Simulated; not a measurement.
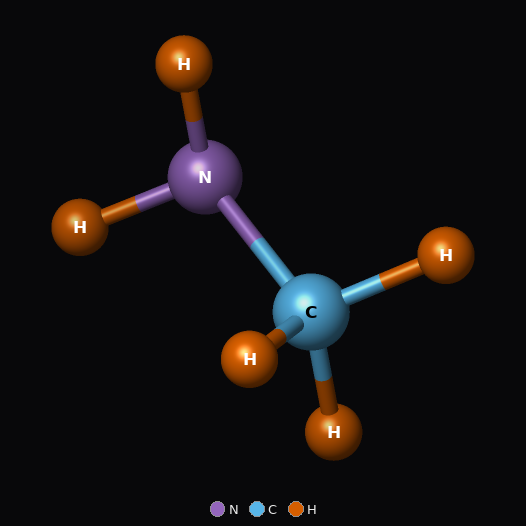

Ball-and-stick drawing of a structure.

Computed geometry: PBE0-D4/def2-TZVP optimisation.

Identify the structure.

Formula CH5N. The point group is Cs. Coordination: 1 N trigonal pyramidal; 1 C tetrahedral.

The parts below concern this one geometry. Atoms keep their numbers from picture to picture.

### Shape

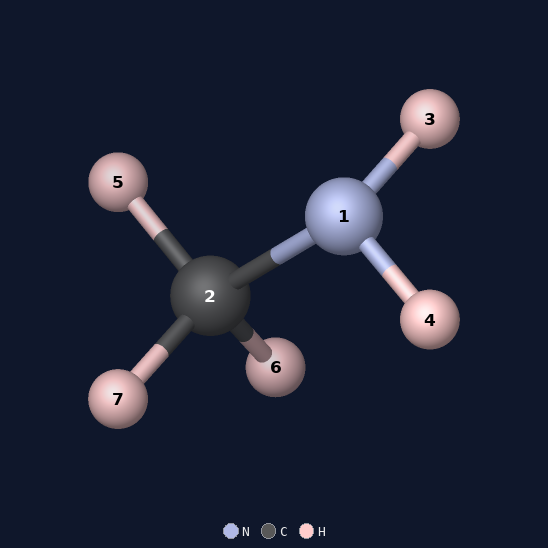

Estimate the angles C2–N1–H3, H3–N1–H4, N1–C2–H6, N1–C2–H5, H5–C2–H7, H5–C2–H6.

| angle | degrees |
| --- | --- |
| C2–N1–H3 | 110.6 |
| H3–N1–H4 | 106.7 |
| N1–C2–H6 | 115.4 |
| N1–C2–H5 | 109.4 |
| H5–C2–H7 | 106.9 |
| H5–C2–H6 | 107.7 |

### Vibrations

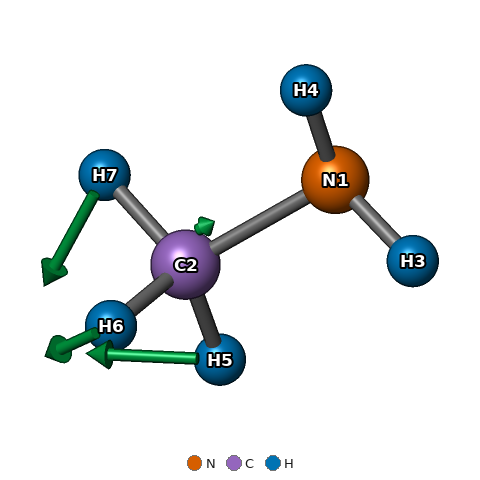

The arrows show one normal mode. Harmonic vibrations computed with RKS PBE0-D4/def2-TZVP at a stationary point of the same level.

**Describe the motion.**

Mostly angle bending.

**Estimate its harmonic wavenumber.**

1452 cm⁻¹; it is mode 7 of 15 counted from the lowest.

### Charges

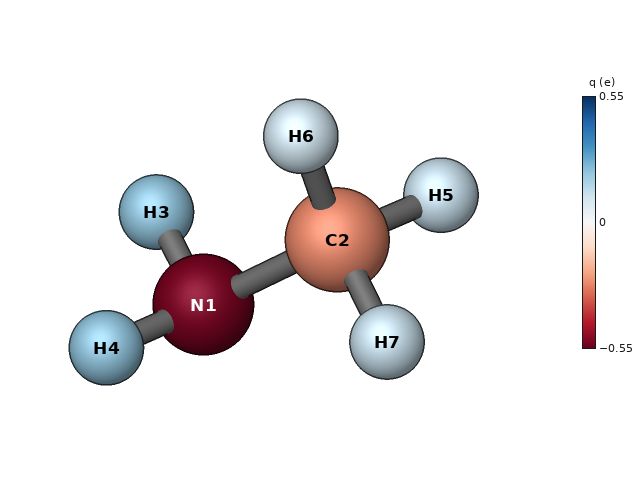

Atoms are coloured by their Mulliken charges. Level of theory: RKS PBE0-D4/def2-TZVP.

Give the Mulliken charges atom by atom.

```csv
atom,value (e)
N1,−0.52
C2,−0.27
H3,0.22
H4,0.22
H5,0.12
H6,0.10
H7,0.12
```

### Electronic properties

Properties computed with RKS PBE0-D4/def2-TZVP.

Predict the main results.

- dipole moment: 1.35 D
- dispersion correction: −4.4 kJ/mol

Mulliken values depend strongly on the basis set and can even reverse the polarity of a bond.

Wall-clock times with 7 atoms in the input: PBE0-D4/def2-TZVP relaxation, 3.1 s; PBE0-D4/def2-TZVP vibrational analysis, 13 s. They ran on 4 threads of AMD EPYC 7R13. Launch command: `dft run in.yaml --threads 4 --pin off --events-out ev --progress --plain --max-ram 66560MiB --backend cpu`. This isn't a like-for-like benchmark. The hosts were shared with other jobs. The program was a development build.
